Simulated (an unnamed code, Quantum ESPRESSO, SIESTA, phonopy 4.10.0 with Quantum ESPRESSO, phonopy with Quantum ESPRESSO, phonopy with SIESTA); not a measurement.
## MgSi3 (Fm-3m): frozen phonons in the unit cell

Is this structure of MgSi3 (Fm-3m) stable at the zone centre, and do the programs agree?

Calculated with Quantum ESPRESSO 7.5; DFT PBE, scalar-relativistic, plane waves, JTH PAW pseudopotentials (first level).

The structure was built from a prototype and need not be the compound's stable phase.

## Step 1: Set-up

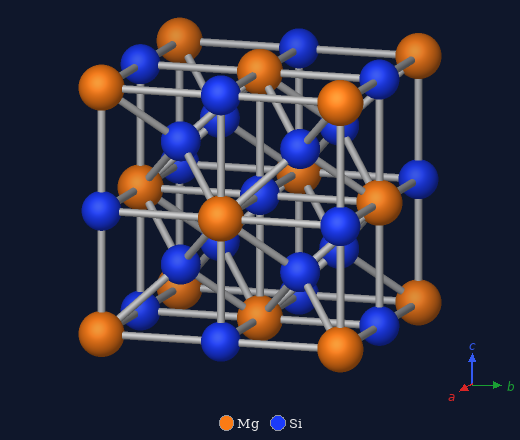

The starting structure, seen slightly off an axis (magnesium orange, silicon blue). This picture shows the conventional cell, with its axes. Some periodic images of atoms are drawn too.

## Step 2: A first look

A cheap run with smearing and empty bands tells whether the crystal has a gap, which sets the smearing width and the k meshes later on.

This step: DFT PBE, scalar-relativistic, plane waves, PAW; PAW set soft_1 (unnamed code).

input.yaml reads:

```yaml
crystal:
  lattice:
    - [-3.1958279, 0.0, 3.1958279]
    - [0.0, 3.1958279, 3.1958279]
    - [-3.1958279, 3.1958279, 0.0]
  atoms:
    - { symbol: Mg, position: [0.0, 0.0, 0.0] }
    - { symbol: Si, position: [0.5, 0.5, 0.5] }
    - { symbol: Si, position: [0.75, 0.75, 0.75] }
    - { symbol: Si, position: [0.25, 0.25, 0.25] }
kpoints:
  mp_grid: { grid: [6, 6, 6] }
hamiltonian:
  xc: pbe
  pseudopotentials: { kind: paw, paw: { folder: soft_1 } }
scf:
  occupations: { method: gaussian, width: 0.1 }
output:
  forces: true
  stress: true
  eigenvalues: true
```

The run is started by

```bash
dft run input.yaml --threads 4 --pin off --max-ram 9216MiB --backend cpu --events-out ev --progress --plain --runs-dir out
```

Numbers of over 12 decimals in the logs are rounded to 6 here.

The log of the run:

```text
Engine: dft, x86_64-unknown-linux-gnu
Pseudopotentials: kind: paw
Pseudopotential: Mg, paw, valence charge 10, recommended cutoff 420 eV (normal), soft_1/Mg.paw
Pseudopotential: Si, paw, valence charge 4, recommended cutoff 420 eV (normal), soft_1/Si.paw
Functional definition: PBE
  parameter kappa = 0.804
  parameter beta = 0.066725
  exchange = pbe_x(kappa = kappa, mu = beta*pi^2/3)
  correlation = pbe_c(beta = beta)
Crystal: 4 atoms, lattice volume = 65.280 Å³
Basis set: ecut = 420 eV, 1243 PW (Γ), exchange–correlation on 64×64×64 points (8 copies of the dense FFT grid, shifted against one another)
Bands: 15, of which v1, the nominal top of the filled ones, is band 11 counted from 1 (10 counted from 0)
Symmetry: 48 space group operations
Space group: Fm-3m (ITA 225), of the structure as read, at distance tolerance 4.0e-5 Å
k-points: 16 of 216
Non-local potential: Mg, projectors of the file, l = 0: 3, l = 1: 2, l = 2: 1
[...]
E_smearing   = -0.014726  (= −TS)
  E_closure    = 0.000000  (closes the sum)
  Σ components = -3829.624257   (vs F -3829.624257, Δ=0.00e0)
--- Forces (eV/Å), atoms counted from 1 ---
  atom   1  Mg    -0.00000000    -0.00000000    -0.00000000
  atom   2  Si     0.00000000    -0.00000000    -0.00000000
  atom   3  Si     0.00000000     0.00000000    -0.00000000
  atom   4  Si     0.00000000    -0.00000000     0.00000000
  max |Σ_I F_I| component: 9.25e-18 eV/Å
--- Stress (GPa, compression-positive) ---
       -0.562130       0.000000      -0.000000
        0.000000      -0.562130      -0.000000
        0.000000      -0.000000      -0.562130
  P = ⅓ Tr σ = -0.5621 GPa (-5.621 kbar)
--- Band table (eV; the first three rows and the last of 16) ---
  k-point 0: bands = [... 7 lower, 6.6277, 6.6277, 7.0493, 7.2759, 7.2759, 7.2759, 10.3036, 10.3036]
  k-point 1: bands = [... 7 lower, 6.1104, 6.1104, 7.5089, 7.8042, 7.8042, 9.6860, 9.6860, 9.8341]
  k-point 2: bands = [... 7 lower, 5.7491, 5.7491, 7.3359, 7.3359, 7.7910, 10.6635, 10.8464, 10.8464]
  k-point 15: bands = [... 7 lower, 2.9389, 5.7954, 7.3586, 8.9692, 10.5632, 12.1606, 13.0991, 13.5752]
[key lines of the parts left out:]
SCF converged after 7 iterations
Free energy (F): -3829.624257 eV
Fermi energy:    9.142492 eV
```

Run time: 0.57 s. Hardware: 4 threads of Intel Xeon at 2.70GHz, shared host; peak memory 0.32 GiB; 1.5 s of CPU time.

Numbers from this step:

| Property | Result |
| --- | --- |
| pressure | -0.5621 GPa |
| volume per atom | 16.32 Å³ |
| gap on the k-mesh | 0 eV |

No gap opens on this mesh, so smearing is kept; the start stands at -0.56 GPa.

## Step 3: Relaxing the cell, Quantum ESPRESSO PBE

A level has its own equilibrium cell, which is sought here; levels that aren't relaxed below take the first one's cell. Plane waves with JTH PAW potentials: the basis doesn't move with the atoms and converges with the cutoff.

This step: DFT PBE, scalar-relativistic, plane waves, JTH PAW pseudopotentials (Quantum ESPRESSO 7.5).

relax.py reads:

```python
import os
import numpy as np
from ase.io import read, write
from ase.calculators.espresso import Espresso, EspressoProfile
from ase.constraints import FixSymmetry
from ase.optimize import BFGS
from ase.filters import FrechetCellFilter

def calculator(label):
    return Espresso(profile=EspressoProfile(command='mpirun -n 4 pw.x -nk 4', pseudo_dir=os.path.abspath('pseudo')), directory=label,
                    pseudopotentials={'Mg': 'Mg.upf', 'Si': 'Si.upf'}, kpts=(12, 12, 12),
                    input_data=dict(ecutwfc=68.0, ecutrho=340.0, occupations='smearing', smearing='fd', degauss=0.00735, conv_thr=1e-10,
                                    mixing_beta=0.7, electron_maxstep=200, tprnfor=True, tstress=True, disk_io='none'))

atoms = read('POSCAR')
atoms.set_constraint(FixSymmetry(atoms, symprec=1e-3))
atoms.calc = calculator('relax')
opt = BFGS(FrechetCellFilter(atoms), trajectory='relax.traj')
if not opt.run(fmax=0.002, steps=80):
    raise RuntimeError('relaxation not converged')
print('cell', atoms.cell.cellpar().round(4), 'volume per atom', round(atoms.get_volume() / len(atoms), 4))
```

POSCAR reads:

```
Mg Si
 1.0000000000000000
    -3.1958278999999998    0.0000000000000000    3.1958278999999998
     0.0000000000000000    3.1958278999999998    3.1958278999999998
    -3.1958278999999998    3.1958278999999998    0.0000000000000000
 Mg  Si 
   1   3
Direct
 -0.0000000000000000  0.0000000000000000 -0.0000000000000000
  0.5000000000000000  0.5000000000000000  0.5000000000000000
  0.7500000000000000  0.7500000000000000  0.7500000000000000
  0.2500000000000000  0.2500000000000000  0.2500000000000000
```

The run is started by

```bash
python relax.py
```

The log of the run:

```text
[clock times left out]
Step          Energy          fmax
BFGS:    0    -3829.477788        0.041671
BFGS:    1    -3829.477860        0.038452
BFGS:    2    -3829.478172        0.000181
cell [ 4.5283  4.5283  4.5283 60.     60.     60.    ] volume per atom 16.4146
```

Step by step:

| step | energy less that of the first step (eV) | volume (Å³) |
| --- | --- | --- |
| 1 | 0.0000 | 65.28 |
| 2 | -0.0001 | 65.31 |
| 3 | -0.0004 | 65.66 |

| conventional cell, symmetrised | before | after | change |
| --- | --- | --- | --- |
| a (Å) | 6.392 | 6.404 | +0.2 % |
| b (Å) | 6.392 | 6.404 | +0.2 % |
| c (Å) | 6.392 | 6.404 | +0.2 % |
| volume (Å³/atom) | 16.32 | 16.41 | +0.6 % |

Final coordinates:

```
Mg Si
1.0
    -3.20199    0.00000    3.20199
     0.00000    3.20199    3.20199
    -3.20199    3.20199    0.00000
Mg Si
1 3
Direct
  0.00000 0.00000 0.00000
  0.50000 0.50000 0.50000
  0.75000 0.75000 0.75000
  0.25000 0.25000 0.25000
```

Worked out from the results:

| Item | Value |
| --- | --- |
| volume per atom | 16.41 Å³ |

The cutoff is raised for this step, since the stress converges more slowly than the forces and a low one would shrink the cell.

## Step 4: Forces on displaced atoms, Quantum ESPRESSO PBE (own cell)

At the zone centre all cells move alike, so single atoms of the unit cell are moved, by 0.02 Å along the few directions that symmetry leaves unlike.

forces.py reads:

```python
import os
import numpy as np
from ase.io import read, write
from ase.calculators.espresso import Espresso, EspressoProfile
from glob import glob

def calculator(label):
    return Espresso(profile=EspressoProfile(command='mpirun -n 4 pw.x -nk 4', pseudo_dir=os.path.abspath('pseudo')), directory=label,
                    pseudopotentials={'Mg': 'Mg.upf', 'Si': 'Si.upf'}, kpts=(12, 12, 12),
                    input_data=dict(ecutwfc=50.0, ecutrho=250.0, occupations='smearing', smearing='fd', degauss=0.00735, conv_thr=1e-10,
                                    mixing_beta=0.7, electron_maxstep=200, tprnfor=True, tstress=False, disk_io='none'))

forces = []
for name in sorted(glob('POSCAR-*')):
    atoms = read(name, format='vasp')
    atoms.calc = calculator(name.replace('POSCAR', 'disp'))
    forces.append(atoms.get_forces())
    print(name, 'energy', round(atoms.get_potential_energy(), 6), 'eV  largest force', round(float(abs(forces[-1]).max()), 5), 'eV/A', flush=True)
np.save('forces.npy', np.array(forces))
```

POSCAR reads:

```
Mg Si
 1.0000000000000000
    -3.2019900999999984    0.0000000000000000    3.2019900999999988
     0.0000000000000000    3.2019900999999984    3.2019900999999980
    -3.2019900999999984    3.2019900999999984    0.0000000000000000
 Mg  Si 
   1   3
Direct
  0.0000000000000000  0.0000000000000000 -0.0000000000000000
  0.5000000000000001  0.4999999999999999  0.5000000000000000
  0.7500000000000001  0.7500000000000000  0.7500000000000000
  0.2500000000000001  0.2500000000000000  0.2500000000000000
```

displace.py reads:

```python
import phonopy
from phonopy.interface.calculator import read_crystal_structure, write_supercells_with_displacements

cell, info = read_crystal_structure('POSCAR', interface_mode='vasp')
ph = phonopy.Phonopy(cell, supercell_matrix=[1, 1, 1], primitive_matrix='P')
ph.generate_displacements(distance=0.02)
write_supercells_with_displacements('vasp', ph.supercell, ph.supercells_with_displacements)
ph.save('phonopy_disp.yaml')
print(len(ph.supercells_with_displacements), 'displaced supercells of', len(ph.supercell), 'atoms')
```

The run is started by

```bash
python displace.py
python forces.py
```

The log of the run:

```text
POSCAR-001 energy -3829.475124 eV  largest force 0.0522 eV/A
POSCAR-002 energy -3829.475488 eV  largest force 0.01779 eV/A
POSCAR-003 energy -3829.475282 eV  largest force 0.03278 eV/A
```

The largest force components lie between 0.018 and 0.052 eV/Å. The forces are taken at 50 Ry, well under the cutoff of the relaxation, so they carry a larger basis error.

## Step 5: Force constants by phonopy, Quantum ESPRESSO PBE (own cell)

Forces over shifts give the constants, symmetry fills in the rest, and the drift of the forces is removed so that the acoustic modes vanish at Γ.

phonons.py reads:

```python
import numpy as np
import phonopy

ph = phonopy.load('phonopy_disp.yaml', produce_fc=False, is_nac=False)
f = np.load('forces.npy')
ph.forces = f - f.mean(axis=1, keepdims=True)
ph.produce_force_constants()
ph.symmetrize_force_constants()
ph.run_qpoints([[0, 0, 0]])
print('THz', np.round(ph.qpoints.frequencies[0], 3))
ph.set_irreps([0, 0, 0], degeneracy_tolerance=0.05)
ph.show_irreps()
```

The run is started by

```bash
python phonons.py
```

The log of the run:

```text
THz [0.    0.    0.    3.691 3.691 3.691 4.393 4.393 4.393 7.471 7.471 7.471]

-------------------------------
  Irreducible representations
-------------------------------
q-point: [0. 0. 0.]
Point group: m-3m
Point group at q-point: m-3m

Original rotation matrices:

     1         2         3         4         5         6
 --------  --------  --------  --------  --------  --------
  1  0  0  -1  0  0   1  1  1  -1 -1 -1   0  1  0   0 -1  0
  0  1  0   0 -1  0   0  0 -1   0  0  1   1  0  0  -1  0  0
  0  0  1   0  0 -1  -1  0  0   1  0  0  -1 -1 -1   1  1  1

     7         8         9        10        11        12
 --------  --------  --------  --------  --------  --------
  0  0 -1   0  0  1   0  0  1   0  0 -1  -1  0  0   1  0  0
  1  1  1  -1 -1 -1  -1 -1 -1   1  1  1   0 -1  0   0  1  0
  0 -1  0   0  1  0   1  0  0  -1  0  0   1  1  1  -1 -1 -1

    13        14        15        16        17        18
 --------  --------  --------  --------  --------  --------
 -1 -1 -1   1  1  1   0 -1  0   0  1  0   0  0  1   0  0 -1
  0  0  1   0  0 -1  -1  0  0   1  0  0   0  1  0   0 -1  0
  0  1  0   0 -1  0   0  0 -1   0  0  1  -1 -1 -1   1  1  1

    19        20        21        22        23        24
 --------  --------  --------  --------  --------  --------
 -1  0  0   1  0  0  -1 -1 -1   1  1  1   0 -1  0   0  1  0
  0  0 -1   0  0  1   1  0  0  -1  0  0   1  1  1  -1 -1 -1
  0 -1  0   0  1  0   0  0  1   0  0 -1  -1  0  0   1  0  0

    25        26        27        28        29        30
 --------  --------  --------  --------  --------  --------
  1  0  0  -1  0  0   1  1  1  -1 -1 -1   0  1  0   0 -1  0
 -1 -1 -1   1  1  1   0 -1  0   0  1  0   0  0  1   0  0 -1
  0  1  0   0 -1  0   0  0 -1   0  0  1   1  0  0  -1  0  0

    31        32        33        34        35        36
 --------  --------  --------  --------  --------  --------
  0  0 -1   0  0  1  -1 -1 -1   1  1  1   0 -1  0   0  1  0
[...]
37        38        39        40        41        42
 --------  --------  --------  --------  --------  --------
[...]
43        44        45        46        47        48
 --------  --------  --------  --------  --------  --------
[...]
Transformation matrix:

-0.500  0.000 -0.500
 0.000  0.500  0.500
 0.500  0.500  0.000

Rotation matrices after transformation matrix:

     E         i        C4        S4       C4^2       sgh
 --------  --------  --------  --------  --------  --------
[...]
C4        S4       C4^2       sgh       C2        sgd
 --------  --------  --------  --------  --------  --------
[...]
C4^2       sgh       C2        sgd       C3        S6
 --------  --------  --------  --------  --------  --------
[...]
C2        sgd       C3        S6        C4        S4
 --------  --------  --------  --------  --------  --------
[...]
C3        S6        C2        sgd       C3        S6
 --------  --------  --------  --------  --------  --------
[...]
C4        S4        C3        S6        C4        S4
 --------  --------  --------  --------  --------  --------
[...]
0  1  0   0 -1  0   0  0  1   0  0 -1   0  0  1   0  0 -1
  1  0  0  -1  0  0   1  0  0  -1  0  0   0 -1  0   0  1  0

    C3        S6        C2        sgd       C3        S6
 --------  --------  --------  --------  --------  --------
  0 -1  0   0  1  0  -1  0  0   1  0  0   0 -1  0   0  1  0
  0  0  1   0  0 -1   0  0  1   0  0 -1   0  0 -1   0  0  1
 -1  0  0   1  0  0   0  1  0   0 -1  0   1  0  0  -1  0  0

    C2        sgd       C3        S6        C4        S4
 --------  --------  --------  --------  --------  --------
 -1  0  0   1  0  0   0  1  0   0 -1  0   1  0  0  -1  0  0
  0  0 -1   0  0  1   0  0 -1   0  0  1   0  0 -1   0  0  1
  0 -1  0   0  1  0  -1  0  0   1  0  0   0  1  0   0 -1  0

Character table:

  1 (  -0.000): T1u
    ( 3,   0.0) ( 3, 180.0) ( 1,   0.0) ( 1, 180.0) ( 1, 180.0) ( 1,   0.0)
    ( 1,   0.0) ( 1, 180.0) ( 1, 180.0) ( 1,   0.0) ( 1, 180.0) ( 1,   0.0)
    ( 1, 180.0) ( 1,   0.0) ( 1, 180.0) ( 1,   0.0) ( 0,   0.0) ( 0,   0.0)
    ( 1, 180.0) ( 1,   0.0) ( 0,   0.0) ( 0,   0.0) ( 1,   0.0) ( 1, 180.0)
    ( 0,   0.0) ( 0,   0.0) ( 1, 180.0) ( 1,   0.0) ( 0,   0.0) ( 0,   0.0)
    ( 1,   0.0) ( 1, 180.0) ( 0,   0.0) ( 0,   0.0) ( 1,   0.0) ( 1, 180.0)
    ( 0,   0.0) ( 0,   0.0) ( 1, 180.0) ( 1,   0.0) ( 0,   0.0) ( 0,   0.0)
    ( 1, 180.0) ( 1,   0.0) ( 0,   0.0) ( 0,   0.0) ( 1,   0.0) ( 1, 180.0)

  4 (   3.691): T1u
    ( 3,   0.0) ( 3, 180.0) ( 1,   0.0) ( 1, 180.0) ( 1, 180.0) ( 1,   0.0)
    ( 1,   0.0) ( 1, 180.0) ( 1, 180.0) ( 1,   0.0) ( 1, 180.0) ( 1,   0.0)
    ( 1, 180.0) ( 1,   0.0) ( 1, 180.0) ( 1,   0.0) ( 0,   0.0) ( 0,   0.0)
    ( 1, 180.0) ( 1,   0.0) ( 0,   0.0) ( 0,   0.0) ( 1,   0.0) ( 1, 180.0)
    ( 0,   0.0) ( 0,   0.0) ( 1, 180.0) ( 1,   0.0) ( 0,   0.0) ( 0,   0.0)
    ( 1,   0.0) ( 1, 180.0) ( 0,   0.0) ( 0,   0.0) ( 1,   0.0) ( 1, 180.0)
    ( 0,   0.0) ( 0,   0.0) ( 1, 180.0) ( 1,   0.0) ( 0,   0.0) ( 0,   0.0)
    ( 1, 180.0) ( 1,   0.0) ( 0,   0.0) ( 0,   0.0) ( 1,   0.0) ( 1, 180.0)

  7 (   4.393): T2g
[...]
10 (   7.471): T1u
    ( 3,   0.0) ( 3, 180.0) ( 1,   0.0) ( 1, 180.0) ( 1, 180.0) ( 1,   0.0)
    ( 1,   0.0) ( 1, 180.0) ( 1, 180.0) ( 1,   0.0) ( 1, 180.0) ( 1,   0.0)
    ( 1, 180.0) ( 1,   0.0) ( 1, 180.0) ( 1,   0.0) ( 0,   0.0) ( 0,   0.0)
    ( 1, 180.0) ( 1,   0.0) ( 0,   0.0) ( 0,   0.0) ( 1,   0.0) ( 1, 180.0)
    ( 0,   0.0) ( 0,   0.0) ( 1, 180.0) ( 1,   0.0) ( 0,   0.0) ( 0,   0.0)
    ( 1,   0.0) ( 1, 180.0) ( 0,   0.0) ( 0,   0.0) ( 1,   0.0) ( 1, 180.0)
    ( 0,   0.0) ( 0,   0.0) ( 1, 180.0) ( 1,   0.0) ( 0,   0.0) ( 0,   0.0)
    ( 1, 180.0) ( 1,   0.0) ( 0,   0.0) ( 0,   0.0) ( 1,   0.0) ( 1, 180.0)
```

Numbers from this step:

- highest optical zone-centre mode (no LO-TO term): 249.2 cm⁻¹
- lowest optical zone-centre mode: 123.1 cm⁻¹

No LO-TO term; unit eigenvectors of the mass-weighted matrix. The modes at Γ (shares of kinetic energy by element, %):

| mode | frequency (cm⁻¹) | symmetry | Mg % | Si % |
| --- | --- | --- | --- | --- |
| 1 | 0.0 | T1u | 22 | 78 |
| 2 | 0.0 | T1u | 22 | 78 |
| 3 | 0.0 | T1u | 22 | 78 |
| 4 | 123.1 | T1u | 9 | 91 |
| 5 | 123.1 | T1u | 9 | 91 |
| 6 | 123.1 | T1u | 9 | 91 |
| 7 | 146.5 | T2g | 0 | 100 |
| 8 | 146.5 | T2g | 0 | 100 |
| 9 | 146.5 | T2g | 0 | 100 |
| 10 | 249.2 | T1u | 69 | 31 |
| 11 | 249.2 | T1u | 69 | 31 |
| 12 | 249.2 | T1u | 69 | 31 |

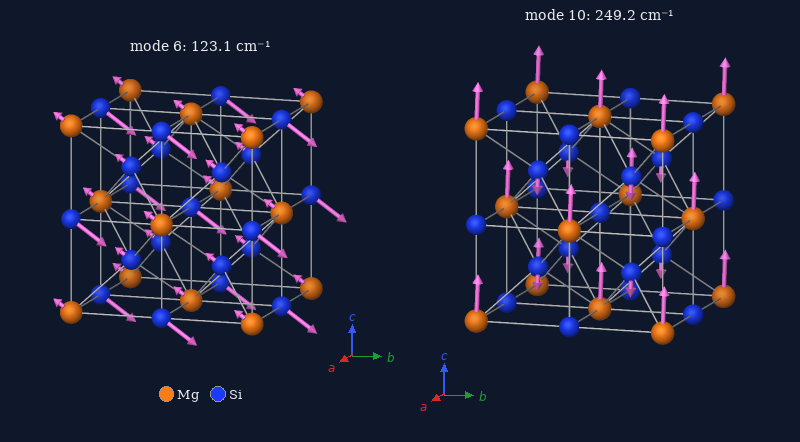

Displacement patterns of modes 6 and 10 at Γ; arrows are exaggerated. Some periodic images of atoms are drawn too.

The lowest optical mode at Γ lies at 123 cm⁻¹.

## Step 6: Forces on displaced atoms, SIESTA PBE DZP

Strictly confined atomic orbitals (DZP) keep the basis small; forces then carry an error of the basis and a ripple from the real-space grid.

This step: DFT PBE, numerical atomic orbitals (DZP), PseudoDojo norm-conserving pseudopotentials converted to PSML (SIESTA 5.4.2).

forces.py reads:

```python
import os
import numpy as np
from ase.io import read, write
from ase.units import Rydberg
from ase.calculators.siesta import Siesta
from ase.calculators.siesta.parameters import Species
from glob import glob

def calculator(label):
    return Siesta(label='siesta', directory=label, command='mpirun -n 4 siesta < PREFIX.fdf > PREFIX.out', xc='PBE', basis_set='DZP',
                  energy_shift=0.01 * Rydberg, mesh_cutoff=800 * Rydberg, spin='non-polarized', pseudo_path=os.path.abspath('pseudo'), symlink_pseudos=True,
                  species=[Species(symbol=e, basis_set='DZP', pseudopotential=e + '.psml') for e in ['Mg', 'Si']],
                  fdf_arguments={'kgrid.MonkhorstPack': ['12 0 0 0.0', '0 12 0 0.0', '0 0 12 0.0'], 'SCF.DM.Tolerance': 1e-6, 'MaxSCFIterations': 200, 'SCF.MustConverge': True,
                                 'ElectronicTemperature': '0.1 eV', 'SCF.Mixer.Weight': 0.2, 'SCF.Mixer.History': 8, 'Diag.ParallelOverK': True,
                                 'Grid.CellSampling': ['0.5 0.5 0.0', '0.5 0.0 0.5', '0.0 0.5 0.5']})

forces = []
for name in sorted(glob('POSCAR-*')):
    atoms = read(name, format='vasp')
    atoms.calc = calculator(name.replace('POSCAR', 'disp'))
    forces.append(atoms.get_forces())
    print(name, 'energy', round(atoms.get_potential_energy(), 6), 'eV  largest force', round(float(abs(forces[-1]).max()), 5), 'eV/A', flush=True)
np.save('forces.npy', np.array(forces))
```

POSCAR is that of step 4.

displace.py is that of step 4.

The run is started by

```bash
python displace.py
python forces.py
```

The log of the run:

```text
POSCAR-001 energy -1958.664341 eV  largest force 0.08476 eV/A
POSCAR-002 energy -1958.665158 eV  largest force 0.02838 eV/A
POSCAR-003 energy -1958.664913 eV  largest force 0.04541 eV/A
```

Worked out from the results:

```
net force left over, by displaced cell : 0.00409, 1.10e-4, 5.00e-4 eV/Å
```

The largest force components lie between 0.028 and 0.085 eV/Å.

[end of part 1 of 2]

[Host names and launcher messages were left out of these logs when they were recorded.]

[Logs are printed without paths, hosts, clocks, repeated set-up lines and the standing remarks that a program may print on its own settings, such as how far it seeks lower states.]

[Hosts, paths, dates, database ids (printed as entryN), source tags and the programs' standing remarks are cut or masked in the printed files.]
